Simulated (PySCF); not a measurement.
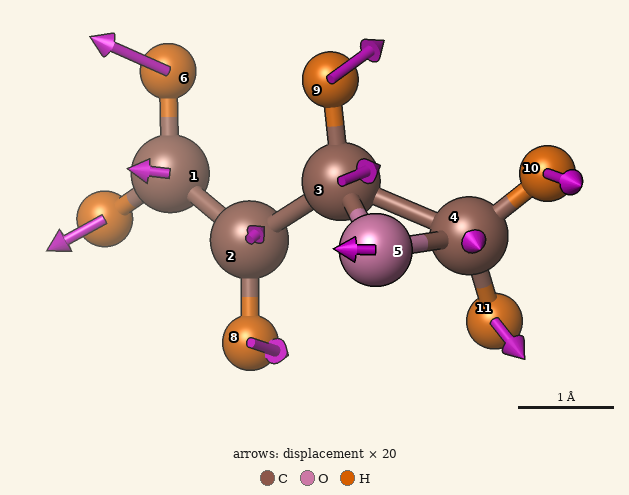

A relaxation of C$_{4}$H$_{6}$O. The starting structure is drawn; purple arrows show the displacements, 20 times their true length. The two geometries are superimposed by the best rigid fit.

The picture is a ball-and-stick view, seen at a tilt.

The start comes from GFN2-xTB.

The calculation used PBE0-D3(BJ)/def2-SVP geometry optimisation, gas phase in PySCF. 

**Atoms of which element are displaced furthest, and by how much?**

Hydrogen: up to 0.049 Å, against 0.033 Å for carbon.

**What did the optimiser do to the structure, and how much energy did it gain?**

The largest move after the best rigid fit is that of an H atom, 0.049 Å. By element the largest moves are H 0.049 Å, C 0.033 Å, O 0.023 Å. Among the contacts that change: C–H 1.076 → 1.092 Å, C–O 1.402 → 1.417 Å, C–C 1.321 → 1.334 Å, C–O 1.393 → 1.403 Å. The energy falls by 3.74 kJ/mol in 4 geometry steps. Largest force component: 0.66 eV/Å at the start, 0.018 eV/Å at the end. The run took of the order of 14 core-seconds on a shared host.
